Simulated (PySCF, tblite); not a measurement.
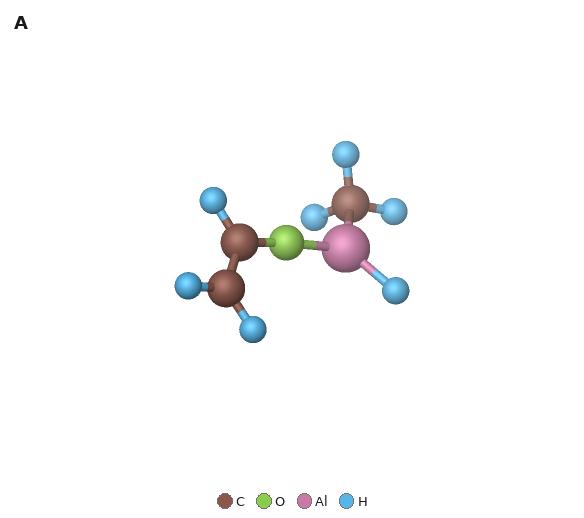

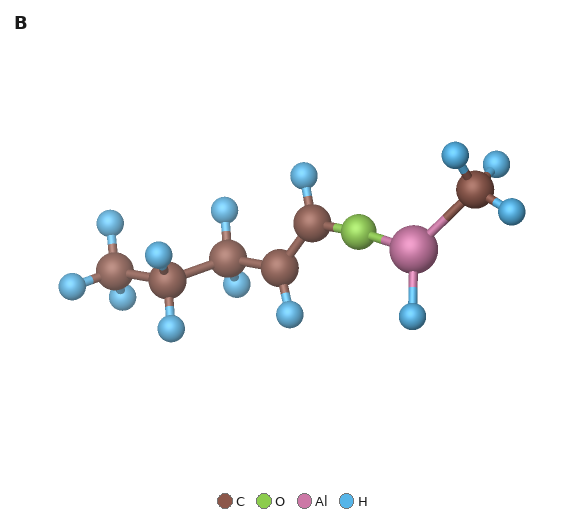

Two related species, optimised with GFN2-xTB; properties computed with PySCF 2.14.0. Both: charge 0, singlet.

**Identify both.**

A is C3H7AlO, B is C6H13AlO.

Compare them. With PBE0/pcSseg-1: dipole moment (D), HOMO–LUMO gap (eV), HOMO energy (Kohn–Sham orbital) (eV), shielding of Al (ppm), Hirshfeld charge of Al (e), IAO charge of Al (e). With GFN2-xTB: mean Al–C length (Å), mean Al–H length (Å), mean Al–O length (Å).

```tsv
quantity	A	B
dipole moment (D)	0.95	0.63
HOMO–LUMO gap (eV)	6.02	5.74
HOMO energy (Kohn–Sham orbital) (eV)	−6.76	−6.41
shielding of Al (ppm)	389.1	390.8
Hirshfeld charge of Al (e)	0.60	0.59
IAO charge of Al (e)	1.05	1.04
mean Al–C length (Å)	1.990	1.991
mean Al–H length (Å)	1.532	1.533
mean Al–O length (Å)	1.658	1.656
```

Each is one conformer, and GFN2-xTB frequency runs at these geometries show minima.

The geometry is semi-empirical. Around Al such bond lengths and angles can be off by a tenth of an ångström or more and by several degrees, and values that hang on the shape move with them.

Wall-clock times with 12 to 21 atoms in the input: PBE0/pcSseg-1 NMR shielding in PySCF (2 runs), 29 s to 2.1 min each. They ran on one thread of Intel Xeon at 2.5 GHz. The hosts were shared with other jobs, which can slow a run.
